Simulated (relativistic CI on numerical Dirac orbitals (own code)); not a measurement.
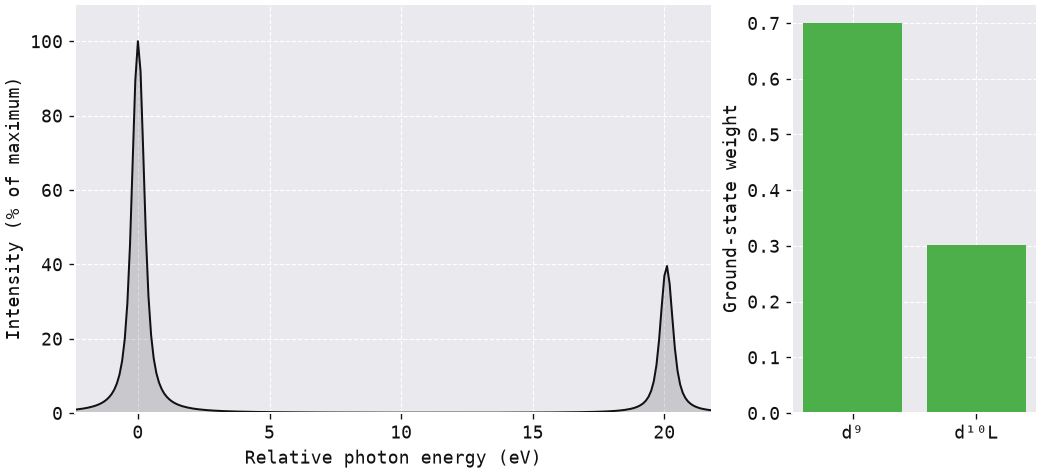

L₂,₃ X-ray absorption of nominal Cu²⁺ (d⁹) with Δ = 2.4, U_dd = 6.6, U_pd = 7.4, 10Dq = 0.6 (ligand 1.3), V(eg) = 2.3, V(t2g) = −0.99 eV, final-state hopping scaled by 1. Charge-transfer multiplet model of a cubic metal–ligand cluster, up to 1 ligand hole (L), atomic integrals computed for Dirac–Coulomb–Breit ions and scaled by 0.8, 300 K, Voigt broadening (Lorentzian 0.4 eV, Gaussian 0.3 eV). Energies are counted from the highest peak in the lower part of the range.

Q: Describe the spectrum and the ground state.

A: The main maxima lie at 0.0 eV (100) and 20.1 eV (40), heights in % of the largest. The features below about 12 eV belong to the L₃ edge, those above mostly to the L₂ edge. The ground state is 70 % d⁹ and 30 % d¹⁰L, with 9.30 d electrons and S = 0.50.
